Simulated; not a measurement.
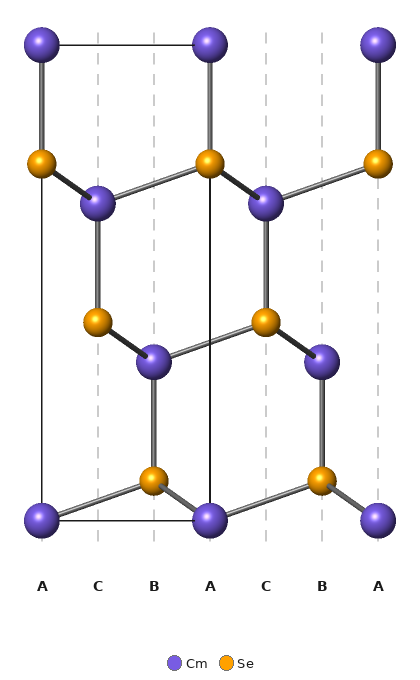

The picture looks along a close-packed row of the hexagonal mesh; [111] points upwards. The dashed lines mark the three columns A (0, 0), B (1/3, 2/3) and C (2/3, 1/3). The box is the hexagonal cell of the face-centred cubic lattice. The sequence starts with the first layer at or above the cell's origin.

CmSe. Coordinates: the input geometry of an electronic-structure calculation (not necessarily at equilibrium); the starting structure was generated, so it need not be a known form of this composition.

### Give the sequence of layers in one repeat, with element and column.

Cm(A) – Se(B) – Cm(B) – Se(C) – Cm(C) – Se(A) (six layers in 11.42 Å).

### How are the Se layers alone stacked?

Se layers alone: BCA, the cubic close-packed type.

### Which positions between or in the Se layers do the other atoms fill?

Cm: three tetrahedral sites in each hexagonal cell.

### What short polytype symbol fits?

Polytype symbol 3C, the symbol of a tetrahedral polytype (number of double layers in the repeat and lattice).

Heights of the layers:

```json
{"layer": "1", "atoms (column)": "Cm(A)", "height (Å)": "0.00", "to next (Å)": "0.95"}
{"layer": "2", "atoms (column)": "Se(B)", "height (Å)": "0.95", "to next (Å)": "2.86"}
{"layer": "3", "atoms (column)": "Cm(B)", "height (Å)": "3.81", "to next (Å)": "0.95"}
{"layer": "4", "atoms (column)": "Se(C)", "height (Å)": "4.76", "to next (Å)": "2.86"}
{"layer": "5", "atoms (column)": "Cm(C)", "height (Å)": "7.62", "to next (Å)": "0.95"}
{"layer": "6", "atoms (column)": "Se(A)", "height (Å)": "8.57", "to next (Å)": "2.86"}
```

A run of the PBE single point behind this (2 atoms in its input) took 42 s of wall time on 2 threads (processor not recorded). The program was a development build.
